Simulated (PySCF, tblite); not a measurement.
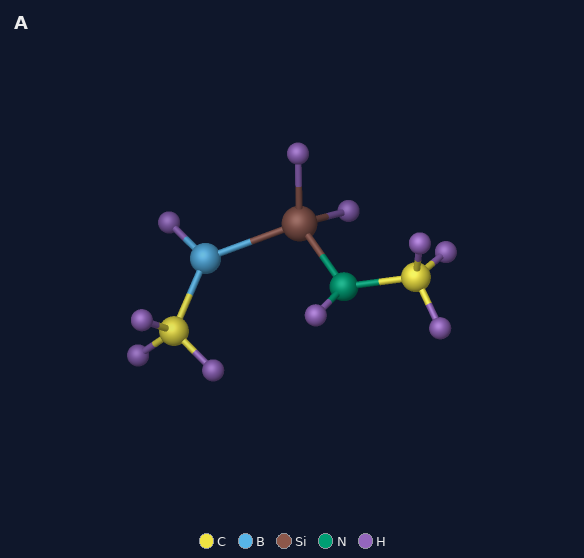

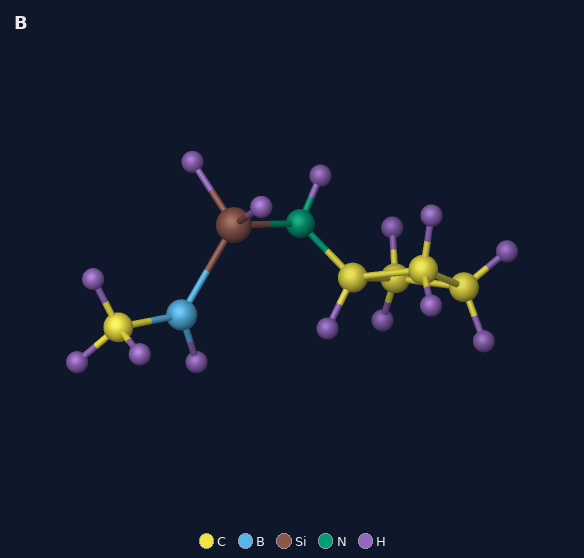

Two related species, optimised with GFN2-xTB; properties computed with PySCF 2.14.0. Both: charge 0, singlet.

> What are A and B?

A is C2H10BNSi (CB[SiH2]NC), B is C5H14BNSi (CB[SiH2]NC1CCC1).

Compare them. With PBE0/pcSseg-1: dipole moment (D), HOMO–LUMO gap (eV), HOMO energy (Kohn–Sham orbital) (eV), shielding of Si (ppm), Hirshfeld charge of Si (e), IAO charge of Si (e). With GFN2-xTB: mean Si–B length (Å), mean Si–H length (Å), mean Si–N length (Å).

```
                            quantity      A      B
                   dipole moment (D)   1.54   0.66
                  HOMO–LUMO gap (eV)   4.54   4.36
HOMO energy (Kohn–Sham orbital) (eV)  −6.43  −6.28
               shielding of Si (ppm)  399.5  409.2
          Hirshfeld charge of Si (e)   0.28   0.28
                IAO charge of Si (e)   0.72   0.72
                mean Si–B length (Å)  1.955  1.960
                mean Si–H length (Å)  1.484  1.484
                mean Si–N length (Å)  1.729  1.732
```

Each is one conformer, and GFN2-xTB frequency runs at these geometries show minima.

The geometry is semi-empirical. Around B, Si such bond lengths and angles can be off by a tenth of an ångström or more and by several degrees, and values that hang on the shape move with them.

Wall-clock times with 15 to 22 atoms in the input: PBE0/pcSseg-1 NMR shielding in PySCF (2 runs), 28 to 75 s each. They ran on one thread of Arm Neoverse N1. Each time covers all that its run computed. The hosts were shared with other jobs.
